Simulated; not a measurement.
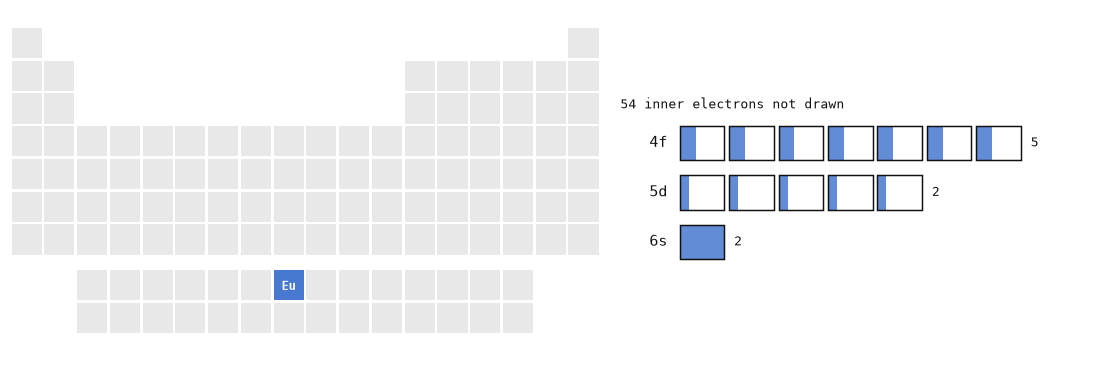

Left, the place of europium in the periodic table; right, the outer shells as the input fills them: a box for each of the 2l + 1 orbitals, shaded by the share of the shell that is filled, with the electron count at the right.

Eu: atomic calculation

- system: a free Eu atom in the configuration [Xe] 4f5 5d2 6s2.
- method: scalar-relativistic Kohn-Sham, SCAN, spin-unpolarised, spherical densities, finite nucleus (the in-house radial solver)

Input file:
```
Z 63
configuration [Xe] 4f5 5d2 6s2
relativity scalar-relativistic
functional scan,scan
spin unpolarised
nucleus finite rms 5.1115 fm
c 137.035999084
```

Energies in input and log are in hartree, lengths in bohr (the nuclear radius in fm).

Hardware: 1 CPU thread, shared host.

Log:
```
1s      1   2.0000       -1780.48959289
2s      1   2.0000        -293.64955115
2p      1   6.0000        -261.53496045
3s      1   2.0000         -65.46242598
3p      1   6.0000         -55.39413061
3d      1  10.0000         -41.94508305
4s      1   2.0000         -13.58997153
4p      1   6.0000         -10.24651575
4d      1  10.0000          -5.57687257
4f      1   5.0000          -0.54001978
5s      1   2.0000          -1.94665770
5p      1   6.0000          -1.10564555
5d      1   2.0000          -0.13359984
6s      1   2.0000          -0.16449430
Etot -10844.551470461325
Ekin 11617.58785382108
Encl -26400.803921083294
Eh 4180.950452141798
Exc -242.28585534091016
err 3.459441845058575e-06
it 13
```

Orbitals:

```
orbital  occupation  energy (eV)  ⟨r⟩ (bohr)  outer maximum (bohr)
     1s           2     −48449.6     0.02232                0.0142
     2s           2      −7990.6     0.09507                0.0805
     2p           6      −7116.7     0.08390                0.0651
     3s           2      −1781.3      0.2491                 0.228
     3p           6      −1507.4      0.2478                 0.224
     3d          10      −1141.4      0.2261                 0.184
     4s           2     −369.802      0.5642                 0.527
     4p           6     −278.822      0.5964                 0.549
     4d          10     −151.754      0.6479                 0.571
     5s           2      −52.971       1.337                  1.21
     5p           6      −30.086       1.550                  1.36
     4f           5      −14.695      0.8405                 0.577
     6s           2       −4.476       3.859                  3.27
     5d           2       −3.635       2.560                  1.90
```

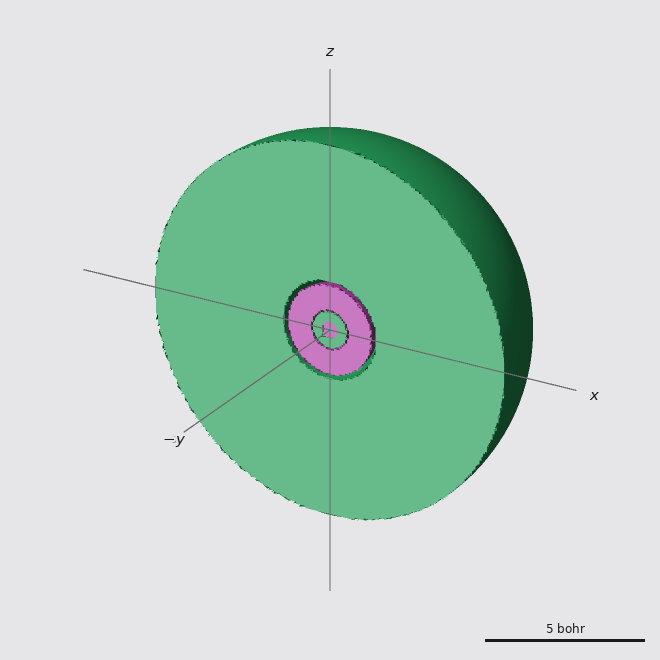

The 6s orbital. The radial function comes from the spherical calculation and is multiplied by a real spherical harmonic; the overall sign is chosen so that the largest lobe of P(r) is positive; at the scalar-relativistic level it is the large component. The surface of constant |ψ| that holds about 95 % of the electron is drawn, green where ψ is positive and pink where it is negative, with the half in front of the xz plane cut away and the cut face painted. It has no angular node and 5 radial nodes, at r = 0.0272, 0.107, 0.280, 0.649 and 1.60 bohr. The outermost maximum of P² lies at 3.27 bohr, ⟨r⟩ = 3.86 bohr, 90 % of the charge lies within 5.69 bohr, and the eigenvalue is −4.48 eV, with 2 electrons in the shell.

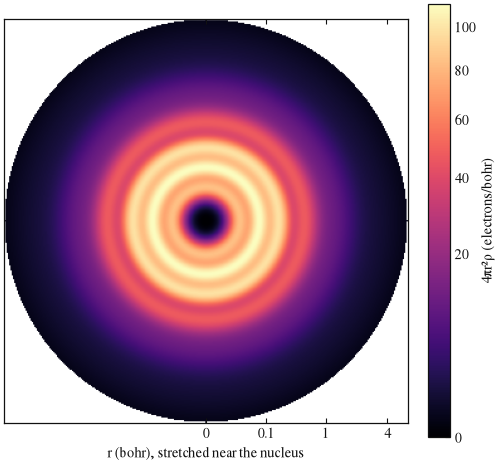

The radial density 4πr²ρ as a disc about the nucleus, with the radius drawn as r to the power 0.3. There are 4 maxima, at r = 0.0155, 0.0691, 0.192 and 0.527 bohr, parted by minima at 0.0296, 0.126 and 0.380 bohr, inside which lie 1.9, 11.1 and 29.2 electrons. The configuration has 6 principal shells, so not every shell has a maximum of its own.

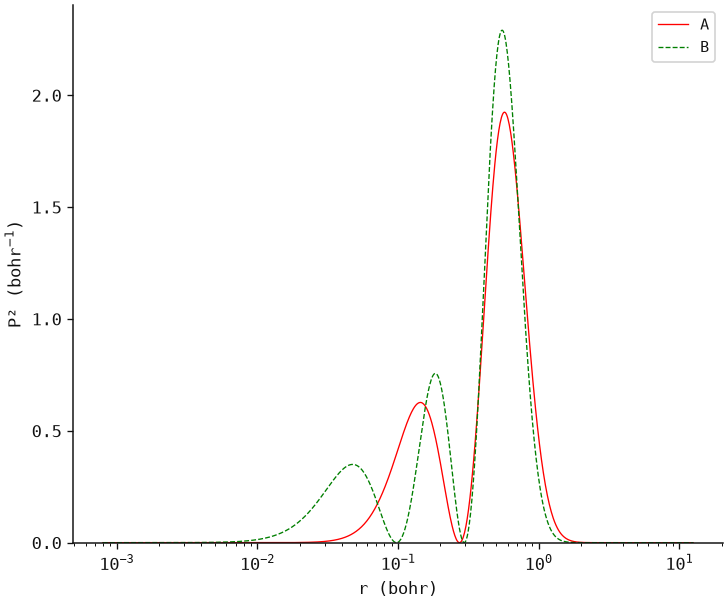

The radial probability densities P² of 4p and 4d. A is 4d; B is 4p. 4p: outer maximum at 0.549 bohr, ⟨r⟩ = 0.596 bohr, 2 nodes, eigenvalue −278.8 eV; 4d: outer maximum at 0.571 bohr, ⟨r⟩ = 0.648 bohr, 1 node, eigenvalue −151.8 eV.

Summary:

```tsv
quantity	value
outcome	converged
total energy	−10844.5515 hartree
kinetic energy	11617.5879 hartree
electron–nucleus energy	−26400.8039 hartree
Hartree energy	4180.9505 hartree
exchange–correlation energy	−242.285855 hartree
radius at density 0.001 e/bohr³	5.22 bohr
SCF iterations	13
```

The run behind this took 0.13 s of wall time on one thread (processor not recorded).
